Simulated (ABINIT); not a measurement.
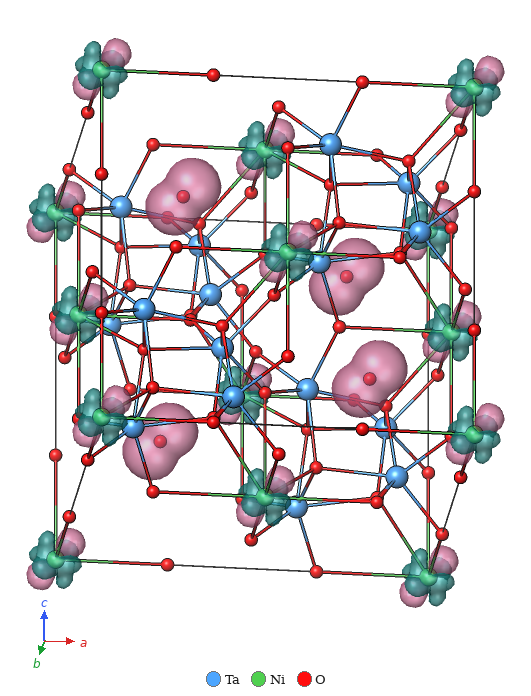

Ta4NiO11. Isosurfaces of the magnetisation density (up minus down) at +0.08 (teal) and −0.08 e/Å³ (pink), seen at an oblique angle. Sticks mark near contacts.

Space group F-43m; a generated structure, not necessarily the stable one; spin-polarised.

These are results of ABINIT 10.8.3, Kohn-Sham DFT of a periodic cell, PBE, unnamed-code PAW PBE generated set soft_1, frozen core, not measurements.

In a PAW calculation such maps are meaningful between the atoms, not at the nuclei.

Ta4NiO11, 64 atoms, a = 9.73 Å, b = 9.73 Å, c = 9.73 Å, α = 90.00°, β = 90.00°, γ = 90.00°.

Question: Describe the spin distribution.

Answer: The largest spin moments sit on O: −1.1 μB (×4) in one cell of 64 atoms, with smaller moments on other sites: Ni (up to +0.07 μB): parallel main moments, as they must be, since the calculation's own cell holds one magnetic site. The cell of the calculation (16 atoms) carries 1.2 μB of net spin moment.

Run time: the ABINIT run behind this (16 atoms in its input) took 15 min on 4 MPI ranks of AMD EPYC 7R43 (Zen 3). The command was `mpirun --bind-to none -np 4 abinit run.abi > log 2>&1`. The host was shared, so the time is rough.
